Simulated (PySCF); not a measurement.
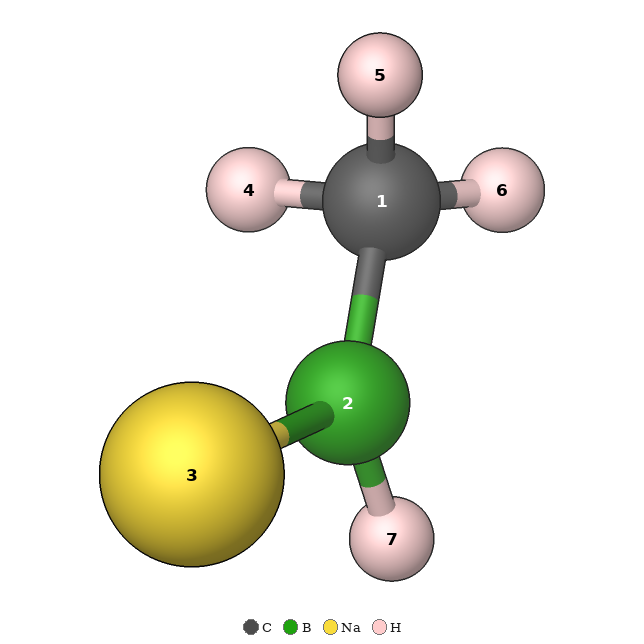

The atoms are numbered. Computed geometry: PBE-D4/def2-SVP optimisation. No frequency run is at hand to confirm it as a minimum.

How are the neighbours of atom 1 arranged?

Answer. C1 has 4 neighbours (B2 at 1.57, H4 at 1.12, H5 at 1.11, H6 at 1.11 Å); the arrangement is tetrahedral.

How are the neighbours of atom 2 arranged?

Answer. B2 has 3 neighbours (C1 at 1.57, Na3 at 2.53, H7 at 1.23 Å); the arrangement is trigonal planar.

Timing: the run behind this (7 atoms in its input) took 1.8 min on 2 threads of Arm Neoverse V1. The host was shared, so the time is rough.
